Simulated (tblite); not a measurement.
**C₆H₉FO₂: geometry relaxation (part 1 of 2)**

C₆H₉FO₂, computed with GFN2-xTB geometry optimisation, gas phase (tblite 0.8.0).

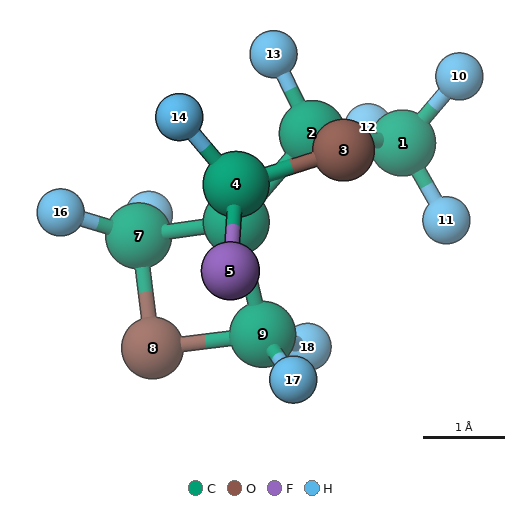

Fig. 1: The starting structure (ball-and-stick view, seen at a tilt; atoms are numbered from 1 in the order of the input).

Input
```
{"job": {"kind": "relax", "xc": "GFN2-xTB", "basis": "xTB"}, "charge": 0, "multiplicity": 1}
C      1.980400    -0.281700     0.545000
C      0.951500     0.083600    -0.511400
O      0.813400     1.450900    -0.749100
C     -0.516800     1.162700    -1.143300
F     -1.416500     2.130800    -0.731900
C     -0.464900     0.051700    -0.172400
C     -1.309400    -1.126600    -0.261100
O     -2.047600    -0.585600     0.812900
C     -0.959300     0.201800     1.206300
H      2.960800     0.034200     0.140700
H      1.814400     0.214700     1.515100
H      2.004900    -1.378200     0.631300
H      1.186900    -0.414800    -1.459100
H     -0.613600     0.860800    -2.212800
H     -0.805200    -2.057500     0.063300
H     -1.973900    -1.264200    -1.112600
H     -1.211100     1.262300     1.429900
H     -0.402500    -0.338800     1.997400
```

The first line tells a small driver script what to run in tblite; the rest is the geometry in Å.

Command:
```bash
OMP_NUM_THREADS=1 python <driver script> task.json out
```

What the program printed
```
step      E/eV     max force
  0    -822.27169    3.275
  1    -822.74470    1.309
  2    -822.93701    0.822
  3    -823.04543    0.755
  4    -823.09524    0.555
  5    -823.14152    0.437
  6    -823.17456    0.440
  7    -823.20224    0.388
  8    -823.22091    0.341
  9    -823.23624    0.280
 10    -823.25038    0.247
 11    -823.26398    0.256
 12    -823.27680    0.269
 13    -823.29084    0.363
 14    -823.30917    0.460
 15    -823.33447    0.435
 16    -823.36373    0.355
 17    -823.38851    0.416
 18    -823.41071    0.398
 19    -823.43566    0.353
 20    -823.46049    0.348
 21    -823.47147    0.502
 22    -823.48562    0.263
 23    -823.49210    0.206
 24    -823.50122    0.168
 25    -823.50538    0.164
 26    -823.51062    0.146
 27    -823.51400    0.162
 28    -823.51800    0.158
 29    -823.52239    0.133
 30    -823.52649    0.125
 31    -823.52916    0.104
 32    -823.53050    0.101
 33    -823.53166    0.083
 34    -823.53263    0.068
 35    -823.53511    0.081
 36    -823.53650    0.094
 37    -823.53893    0.105
 38    -823.54088    0.103
 39    -823.54295    0.098
 40    -823.54527    0.125
 41    -823.54815    0.126
 42    -823.55106    0.138
 43    -823.55373    0.116
 44    -823.55638    0.102
 45    -823.55931    0.129
 46    -823.56195    0.110
 47    -823.56349    0.093
 48    -823.56461    0.103
 49    -823.56523    0.072
 50    -823.56601    0.048
 51    -823.56636    0.047
 52    -823.56679    0.043
 53    -823.56703    0.038
 54    -823.56730    0.033
 55    -823.56758    0.040
 56    -823.56791    0.044
 57    -823.56822    0.043
 58    -823.56851    0.049
 59    -823.56878    0.047
 60    -823.56905    0.053
 61    -823.56931    0.048
 62    -823.56953    0.037
 63    -823.56974    0.032
 64    -823.56996    0.034
 65    -823.57021    0.040
 66    -823.57042    0.043
 67    -823.57058    0.037
 68    -823.57070    0.032
 69    -823.57082    0.028
 70    -823.57095    0.024
 71    -823.57105    0.019
 72    -823.57111    0.015
 73    -823.57114    0.016
 74    -823.57119    0.015
 75    -823.57123    0.016
 76    -823.57127    0.016
 77    -823.57130    0.014
 78    -823.57133    0.012
 79    -823.57136    0.011
 80    -823.57138    0.011
 81    -823.57140    0.008
```

Trajectory as extended XYZ (Å, eV, eV/Å), 27 of the 82 frames kept, from step=0 to step=81
```
18
Properties=species:S:1:pos:R:3:forces:R:3 step=0 energy=-822.27169
C     1.9804   -0.2817    0.5450    0.8540  -0.1030  -0.3560
C     0.9515    0.0836   -0.5114    2.9640  -0.8690   1.0880
O     0.8134    1.4509   -0.7491    0.2210   2.0290  -1.7280
C    -0.5168    1.1627   -1.1433   -0.8010   1.9470   1.1060
F    -1.4165    2.1308   -0.7319    0.5080  -0.0890  -1.1660
C    -0.4649    0.0517   -0.1724    1.0060  -1.8440  -1.3470
C    -1.3094   -1.1266   -0.2611   -1.7810  -1.6880  -0.0510
O    -2.0476   -0.5856    0.8129   -2.0800  -0.9290   1.2720
C    -0.9593    0.2018    1.2063   -0.3710   1.5200   1.0370
H     2.9608    0.0342    0.1407   -0.3760  -0.1110   0.4320
H     1.8144    0.2147    1.5151   -0.0160  -0.3150  -0.6020
H     2.0049   -1.3782    0.6313   -0.0660   0.4470   0.2440
H     1.1869   -0.4148   -1.4591    0.0720  -0.3170  -0.1020
H    -0.6136    0.8608   -2.2128   -0.2370   0.6360   0.5650
H    -0.8052   -2.0575    0.0633   -0.1790   0.0850  -0.3550
H    -1.9739   -1.2642   -1.1126    0.2360  -0.2610  -0.2630
H    -1.2111    1.2623    1.4299    0.0020  -0.7380   0.5180
H    -0.4025   -0.3388    1.9974    0.0460   0.6020  -0.2940
18
Properties=species:S:1:pos:R:3:forces:R:3 step=3 energy=-823.04543
C     2.0278   -0.2866    0.5451    0.0170   0.1730  -0.2610
C     1.0372    0.0922   -0.5065   -0.3330   0.1840  -0.2930
O     0.8322    1.5066   -0.8261    0.1720  -0.4360  -0.1210
C    -0.5179    1.2024   -1.1063    0.0940  -0.1510  -0.0710
F    -1.4098    2.1539   -0.7845    0.1010   0.2580  -0.1440
C    -0.4358   -0.0107   -0.1986   -0.3440   0.3210   0.2720
C    -1.3897   -1.1769   -0.2341    0.0660   0.1690  -0.0240
O    -2.1128   -0.6228    0.8699    0.2400  -0.1300   0.0570
C    -0.9859    0.2121    1.2073   -0.2260  -0.2340  -0.0640
H     2.9749    0.0334    0.1621    0.7340   0.0420   0.1730
H     1.8147    0.1993    1.4863    0.0290   0.0650   0.1130
H     2.0050   -1.3643    0.6483    0.0780  -0.0900   0.1320
H     1.2049   -0.4303   -1.4597    0.3900  -0.0550   0.0190
H    -0.6322    0.9091   -2.1705   -0.2450   0.3680   0.1220
H    -0.8223   -2.0713    0.0462   -0.4230  -0.3190  -0.0600
H    -1.9768   -1.2876   -1.1400   -0.1750  -0.2520   0.0050
H    -1.2205    1.2460    1.4650   -0.1900  -0.1980   0.1470
H    -0.4016   -0.2983    1.9842    0.0160   0.2840  -0.0030
18
Properties=species:S:1:pos:R:3:forces:R:3 step=6 energy=-823.17456
C     2.0536   -0.2712    0.5263    0.0770   0.0290   0.1000
C     1.0387    0.0989   -0.5259    0.0920  -0.3820   0.1980
O     0.8517    1.4876   -0.8674   -0.1200   0.0120   0.0140
C    -0.5126    1.2101   -1.1010   -0.1280   0.2110  -0.1490
F    -1.3921    2.1936   -0.8128    0.2440   0.1820   0.2350
C    -0.4518   -0.0022   -0.1899    0.0790  -0.0160  -0.1740
C    -1.4093   -1.1819   -0.2328    0.1570  -0.0320  -0.1820
O    -2.1160   -0.6550    0.8940    0.0530  -0.1320  -0.1190
C    -1.0137    0.1975    1.2084    0.1240   0.1290   0.1650
H     3.0464    0.0334    0.1929   -0.1190  -0.0920   0.1530
H     1.8211    0.2000    1.4793    0.1130   0.1040  -0.0960
H     2.0152   -1.3569    0.6646    0.1190   0.2430  -0.0810
H     1.2510   -0.4437   -1.4591    0.0400  -0.0920  -0.0040
H    -0.6674    0.9609   -2.1536   -0.1570  -0.0750  -0.3430
H    -0.8773   -2.1080    0.0322   -0.2070  -0.0340  -0.0690
H    -1.9981   -1.3209   -1.1431   -0.1380   0.0340   0.2050
H    -1.2515    1.2211    1.4927   -0.3400  -0.0170  -0.0160
H    -0.3965   -0.2570    1.9836    0.1100  -0.0720   0.1650
18
Properties=species:S:1:pos:R:3:forces:R:3 step=9 energy=-823.23624
C     2.0709   -0.2583    0.5274   -0.0820   0.0010   0.0850
C     1.0420    0.0762   -0.5248    0.0730   0.2200  -0.0840
O     0.8522    1.4696   -0.8879    0.0550   0.0180  -0.1340
C    -0.5176    1.2244   -1.1182    0.0800  -0.1450  -0.0020
F    -1.3519    2.2382   -0.7969    0.2220   0.0110   0.1710
C    -0.4559    0.0030   -0.1979    0.0640  -0.1360  -0.0240
C    -1.4041   -1.1850   -0.2467   -0.1500  -0.0690   0.1110
O    -2.1026   -0.6827    0.8952    0.0440   0.0380   0.1150
C    -1.0155    0.1949    1.2174    0.0390  -0.0480  -0.1360
H     3.0756    0.0259    0.2236   -0.1340   0.0630  -0.0850
H     1.8375    0.2179    1.4709    0.0230   0.1750   0.0840
H     2.0368   -1.3340    0.6667    0.0830  -0.1150   0.0540
H     1.2799   -0.4633   -1.4560   -0.1050  -0.1070   0.0870
H    -0.7061    0.9831   -2.1793   -0.0660   0.0200   0.0460
H    -0.9265   -2.1350    0.0150    0.1740  -0.0340  -0.1080
H    -2.0296   -1.3322   -1.1249   -0.1250   0.1680  -0.0500
H    -1.3108    1.2050    1.5044   -0.1620  -0.0700  -0.0820
H    -0.3830   -0.2415    2.0004   -0.0320   0.0110  -0.0480
18
Properties=species:S:1:pos:R:3:forces:R:3 step=12 energy=-823.27680
C     2.0720   -0.2489    0.5412   -0.0190   0.0560  -0.0480
C     1.0550    0.0792   -0.5290   -0.1730  -0.1420   0.0260
O     0.8599    1.4594   -0.9234    0.1270  -0.1970  -0.1330
C    -0.5116    1.2199   -1.1295    0.0840  -0.0150   0.0870
F    -1.2882    2.2664   -0.7576    0.0610  -0.1460   0.0470
C    -0.4497   -0.0106   -0.2091   -0.1340   0.1640   0.1090
C    -1.4175   -1.1973   -0.2459    0.0810   0.0800  -0.0580
O    -2.0889   -0.7012    0.9107    0.0160  -0.1500   0.0280
C    -1.0110    0.1906    1.2096   -0.1260  -0.0480   0.0100
H     3.0719    0.0310    0.2311    0.0410   0.1410  -0.1330
H     1.8521    0.2558    1.4756   -0.0500   0.0080   0.0250
H     2.0627   -1.3288    0.6766   -0.0660   0.0410   0.1460
H     1.2835   -0.4936   -1.4415   -0.0030  -0.0550   0.0400
H    -0.7430    0.9994   -2.1913   -0.0200   0.0690   0.2140
H    -0.9352   -2.1558   -0.0151    0.0770   0.0380  -0.1230
H    -2.0693   -1.3120   -1.1148   -0.0050   0.1130   0.0360
H    -1.3741    1.1822    1.4963    0.1370  -0.0630  -0.1420
H    -0.3776   -0.2295    2.0044   -0.0280   0.1090  -0.1290
18
Properties=species:S:1:pos:R:3:forces:R:3 step=16 energy=-823.36373
C     2.0786   -0.2070    0.5635    0.0740  -0.0230  -0.0120
C     1.0454    0.0238   -0.5234    0.1860  -0.1900   0.0600
O     0.9204    1.3586   -1.0599   -0.2580  -0.1420   0.1630
C    -0.4714    1.2167   -1.1274   -0.1600   0.2180   0.0240
F    -1.1143    2.3055   -0.6360   -0.0950   0.1470   0.0050
C    -0.4684   -0.0057   -0.2078    0.1440  -0.1820  -0.1000
C    -1.4302   -1.2047   -0.2681   -0.0490  -0.0170  -0.1230
O    -2.0488   -0.8182    0.9580    0.1690  -0.1440  -0.1070
C    -1.0463    0.1627    1.1967    0.0490   0.0560   0.1410
H     3.0643    0.0949    0.2039   -0.1780   0.0020  -0.0050
H     1.8703    0.3477    1.4810   -0.0710  -0.1050  -0.2240
H     2.1040   -1.2830    0.7610   -0.0140   0.2500   0.1340
H     1.2881   -0.6072   -1.3877   -0.0850  -0.3360   0.0790
H    -0.8476    1.0640   -2.1504    0.0190  -0.0040  -0.0080
H    -0.9338   -2.1828   -0.1478   -0.0650   0.2440  -0.2350
H    -2.1651   -1.2228   -1.0794    0.2050  -0.0660  -0.0660
H    -1.4904    1.1235    1.4313    0.0430   0.2610   0.0620
H    -0.3635   -0.1596    1.9808    0.0870   0.0300   0.2130
18
Properties=species:S:1:pos:R:3:forces:R:3 step=19 energy=-823.43566
C     2.0838   -0.1714    0.5753   -0.1690  -0.0270  -0.0830
C     1.0406   -0.0533   -0.5147   -0.1550   0.1870  -0.2350
O     0.9408    1.2435   -1.1520   -0.1370   0.1210   0.0790
C    -0.4557    1.2278   -1.1134   -0.0780  -0.2240   0.1090
F    -0.9783    2.3470   -0.5285    0.0860  -0.0550  -0.1930
C    -0.4756   -0.0129   -0.2084   -0.0290   0.0440   0.1180
C    -1.4358   -1.2009   -0.3059   -0.0280   0.0450   0.0770
O    -1.9820   -0.9354    0.9834    0.2120   0.2750   0.0630
C    -1.0671    0.1433    1.2003    0.2410   0.0170  -0.0630
H     3.0329    0.1582    0.1672    0.0870  -0.0590   0.0110
H     1.8678    0.4168    1.4587   -0.1590   0.2000  -0.0350
H     2.1356   -1.2141    0.8619    0.1590  -0.1510   0.0760
H     1.2737   -0.7595   -1.3245   -0.0900  -0.2310   0.1700
H    -0.9297    1.1201   -2.1040    0.0590   0.1450   0.1060
H    -0.9300   -2.1686   -0.3049    0.0030  -0.0820  -0.2240
H    -2.2157   -1.1470   -1.0633    0.0630  -0.0600  -0.2490
H    -1.5685    1.1043    1.3743    0.0850  -0.2440   0.1020
H    -0.3456   -0.0917    1.9869   -0.1490   0.0980   0.1700
18
Properties=species:S:1:pos:R:3:forces:R:3 step=22 energy=-823.48562
C     2.0729   -0.1581    0.5715   -0.0300   0.0530   0.0530
C     1.0290   -0.0876   -0.5275   -0.0530  -0.0210   0.1260
O     0.9296    1.1956   -1.1842    0.2110  -0.0490  -0.1500
C    -0.4617    1.2206   -1.0923    0.1190   0.0720  -0.1180
F    -0.9117    2.3666   -0.4979    0.0080  -0.0900  -0.0290
C    -0.4763   -0.0181   -0.2008   -0.0170   0.0890  -0.0050
C    -1.4391   -1.1945   -0.3232    0.0610   0.0450  -0.0750
O    -1.9243   -0.9723    0.9978   -0.1320  -0.0480   0.0220
C    -1.0487    0.1375    1.2043   -0.0050  -0.0530   0.0680
H     3.0162    0.1817    0.1499    0.0130  -0.0950   0.0490
H     1.8418    0.4678    1.4290   -0.1280   0.1570  -0.1190
H     2.1664   -1.1818    0.9252    0.0450  -0.0220  -0.0940
H     1.2499   -0.8722   -1.2710   -0.1060   0.1570   0.0150
H    -0.9622    1.1620   -2.0693   -0.0430  -0.0070   0.0150
H    -0.9305   -2.1572   -0.4183   -0.0230  -0.1000   0.0180
H    -2.2218   -1.1181   -1.0860    0.0270   0.0760   0.0730
H    -1.5896    1.0800    1.3612    0.0610  -0.1850   0.0570
H    -0.3487   -0.0457    2.0200   -0.0080   0.0190   0.0930
18
Properties=species:S:1:pos:R:3:forces:R:3 step=25 energy=-823.50538
C     2.0699   -0.1443    0.5783    0.0260   0.0140  -0.0130
C     1.0245   -0.1004   -0.5215    0.1090   0.0150  -0.0050
O     0.9462    1.1619   -1.2269   -0.1140  -0.0650  -0.0040
C    -0.4438    1.2249   -1.1007    0.0020  -0.0340   0.0300
F    -0.8599    2.3699   -0.4789    0.0770  -0.0020  -0.0480
C    -0.4791   -0.0112   -0.1998    0.0840  -0.0740   0.0080
C    -1.4382   -1.1942   -0.3331    0.0000  -0.0110   0.0240
O    -1.9091   -1.0009    1.0037    0.0840  -0.0750  -0.1120
C    -1.0498    0.1230    1.2090   -0.0310  -0.0470   0.0090
H     3.0165    0.1841    0.1526   -0.0330  -0.0200   0.0190
H     1.8273    0.5126    1.4106   -0.0630   0.0060  -0.0900
H     2.1866   -1.1662    0.9404   -0.0840   0.1220  -0.0110
H     1.2371   -0.8984   -1.2475   -0.0610   0.0250  -0.0050
H    -0.9902    1.1848   -2.0549    0.0810  -0.0150   0.0040
H    -0.9428   -2.1675   -0.4609   -0.0690   0.1410   0.0460
H    -2.2381   -1.0926   -1.0753    0.0520   0.0520   0.0600
H    -1.6160    1.0436    1.3590   -0.0390   0.0470   0.0830
H    -0.3498   -0.0228    2.0341   -0.0220  -0.0800   0.0050
18
Properties=species:S:1:pos:R:3:forces:R:3 step=28 energy=-823.51800
C     2.0644   -0.1231    0.5802   -0.0120   0.0480  -0.0710
C     1.0251   -0.1264   -0.5195   -0.0500   0.0110  -0.0850
O     0.9486    1.1061   -1.2748   -0.0190   0.0310  -0.0010
C    -0.4298    1.2192   -1.0956   -0.0140  -0.0270   0.0150
F    -0.7845    2.3758   -0.4525    0.1000  -0.0120  -0.0380
C    -0.4725   -0.0136   -0.1920   -0.0290   0.0370   0.0450
C    -1.4334   -1.1874   -0.3479   -0.0140   0.0260   0.0230
O    -1.8691   -1.0511    1.0029    0.0020   0.0490   0.0860
C    -1.0515    0.1040    1.2163   -0.0070   0.0190   0.0110
H     3.0043    0.1975    0.1443    0.0990   0.0550  -0.0070
H     1.7966    0.5670    1.3745    0.0040   0.0120   0.0060
H     2.1957   -1.1256    0.9777   -0.1060   0.0190   0.0650
H     1.2082   -0.9559   -1.2129    0.0740  -0.0280  -0.0440
H    -1.0107    1.2094   -2.0297    0.0660  -0.0450   0.0150
H    -0.9529   -2.1520   -0.5290    0.0250  -0.0420   0.0110
H    -2.2468   -1.0462   -1.0648   -0.0350   0.0540   0.0000
H    -1.6452    1.0135    1.3585   -0.0310  -0.0750   0.0340
H    -0.3551   -0.0049    2.0526   -0.0530  -0.1330  -0.0670
18
Properties=species:S:1:pos:R:3:forces:R:3 step=31 energy=-823.52916
C     2.0642   -0.0957    0.5718   -0.0140   0.0040  -0.0010
C     1.0272   -0.1423   -0.5291   -0.0380  -0.0300   0.0250
O     0.9477    1.0627   -1.3214    0.0560   0.0060  -0.0030
C    -0.4165    1.2124   -1.0926    0.0050   0.0710  -0.0230
F    -0.6999    2.3836   -0.4412    0.0000   0.0080  -0.0010
C    -0.4684   -0.0132   -0.1816   -0.0630   0.0240  -0.0700
C    -1.4344   -1.1815   -0.3534   -0.0400  -0.0090  -0.0020
O    -1.8395   -1.0911    1.0103   -0.0870   0.0550   0.0170
C    -1.0597    0.0864    1.2239    0.0570   0.0120   0.0080
H     3.0154    0.2125    0.1451   -0.0250   0.0180   0.0040
H     1.7738    0.6150    1.3407    0.0570   0.0480  -0.0180
H     2.1814   -1.0823    1.0119   -0.0490   0.0080   0.0350
H     1.2008   -0.9952   -1.1965    0.0890  -0.0230  -0.0030
H    -1.0181    1.2229   -2.0111   -0.0400  -0.0350   0.0070
H    -0.9694   -2.1456   -0.5720    0.0180  -0.0220  -0.0440
H    -2.2626   -0.9998   -1.0461   -0.0070  -0.0070   0.0160
H    -1.6848    0.9747    1.3725    0.0370  -0.0640  -0.0130
H    -0.3660   -0.0173    2.0572    0.0450  -0.0620   0.0670
18
Properties=species:S:1:pos:R:3:forces:R:3 step=34 energy=-823.53263
C     2.0627   -0.0900    0.5703   -0.0170   0.0020   0.0260
C     1.0251   -0.1462   -0.5310    0.0250  -0.0030   0.0070
O     0.9493    1.0556   -1.3291    0.0190  -0.0080  -0.0120
C    -0.4130    1.2157   -1.0948    0.0040  -0.0370   0.0140
F    -0.6826    2.3860   -0.4403   -0.0290   0.0470   0.0010
C    -0.4719   -0.0116   -0.1847    0.0380  -0.0400   0.0110
C    -1.4383   -1.1816   -0.3534   -0.0070   0.0190  -0.0140
O    -1.8402   -1.0923    1.0119   -0.0310  -0.0150  -0.0310
C    -1.0566    0.0830    1.2256    0.0200  -0.0480  -0.0070
H     3.0168    0.2162    0.1465   -0.0560  -0.0220  -0.0150
H     1.7762    0.6280    1.3336    0.0240   0.0520  -0.0150
H     2.1738   -1.0732    1.0204   -0.0250   0.0170   0.0270
H     1.2091   -1.0021   -1.1939    0.0370   0.0040   0.0240
H    -1.0221    1.2226   -2.0079   -0.0330   0.0100  -0.0140
H    -0.9731   -2.1459   -0.5811   -0.0200   0.0400  -0.0090
H    -2.2682   -0.9928   -1.0403   -0.0370  -0.0280  -0.0160
H    -1.6908    0.9617    1.3751    0.0560   0.0350   0.0160
H    -0.3651   -0.0268    2.0615    0.0340  -0.0260   0.0100
18
Properties=species:S:1:pos:R:3:forces:R:3 step=37 energy=-823.53893
C     2.0498   -0.0674    0.5716    0.0120   0.0390   0.0350
C     1.0244   -0.1676   -0.5338   -0.0080   0.0370   0.0040
O     0.9506    1.0138   -1.3626   -0.0490   0.0070  -0.0010
C    -0.4006    1.2119   -1.0902   -0.0210  -0.0130  -0.0090
F    -0.6251    2.3944   -0.4348    0.0110  -0.0500   0.0030
C    -0.4669   -0.0166   -0.1809   -0.0160   0.0310   0.0340
C    -1.4456   -1.1713   -0.3655   -0.0100   0.0110  -0.0370
O    -1.8293   -1.1165    1.0056    0.0320  -0.0090   0.0120
C    -1.0455    0.0572    1.2344   -0.0320   0.0050  -0.0010
H     3.0004    0.2245    0.1366    0.0690  -0.0690  -0.0170
H     1.7661    0.6906    1.2951   -0.0290   0.0490   0.0270
H     2.1491   -1.0291    1.0664    0.0240   0.0150   0.0380
H     1.2195   -1.0427   -1.1662    0.0080   0.0070   0.0020
H    -1.0376    1.2326   -1.9855    0.0070   0.0090   0.0080
H    -0.9856   -2.1245   -0.6340   -0.0140  -0.0760   0.0170
H    -2.2853   -0.9632   -1.0326   -0.0590   0.0120  -0.0520
H    -1.6866    0.9313    1.3863    0.0620   0.0450   0.0290
H    -0.3605   -0.0510    2.0786    0.0120  -0.0520  -0.0910
18
Properties=species:S:1:pos:R:3:forces:R:3 step=40 energy=-823.54527
C     2.0432   -0.0402    0.5757    0.0240   0.0190  -0.0100
C     1.0277   -0.1737   -0.5366   -0.0270  -0.0150   0.0430
O     0.9452    0.9882   -1.3884    0.0300   0.0120  -0.0160
C    -0.3946    1.2064   -1.0897   -0.0440   0.0230  -0.0090
F    -0.5829    2.3991   -0.4440   -0.0240  -0.0170   0.0860
C    -0.4642   -0.0193   -0.1760   -0.0690  -0.0280  -0.1000
C    -1.4581   -1.1620   -0.3781   -0.0170  -0.0670   0.0000
O    -1.8306   -1.1303    0.9975   -0.0210   0.0170   0.0060
C    -1.0389    0.0325    1.2423    0.0290   0.0560  -0.0440
H     3.0041    0.2116    0.1342    0.0250  -0.0530   0.0490
H     1.7600    0.7529    1.2626    0.0150   0.0130  -0.0050
H     2.1160   -0.9853    1.1076    0.0430   0.0530   0.0490
H     1.2461   -1.0569   -1.1506   -0.0700   0.0030   0.0320
H    -1.0457    1.2358   -1.9728   -0.0360  -0.0160  -0.0230
H    -1.0095   -2.1183   -0.6578   -0.0130  -0.0450  -0.0230
H    -2.3107   -0.9454   -1.0313    0.0730   0.0440  -0.0170
H    -1.6652    0.9129    1.4158    0.0270   0.0350   0.0240
H    -0.3504   -0.1018    2.0776    0.0550  -0.0360  -0.0420
```

Cost: the GFN2-xTB geometry optimisation behind this (18 atoms in its input) took 0.53 s of wall time on one thread of Arm Neoverse V1, with a peak memory of 0.18 GiB. The host was shared with other jobs, which can slow a run.
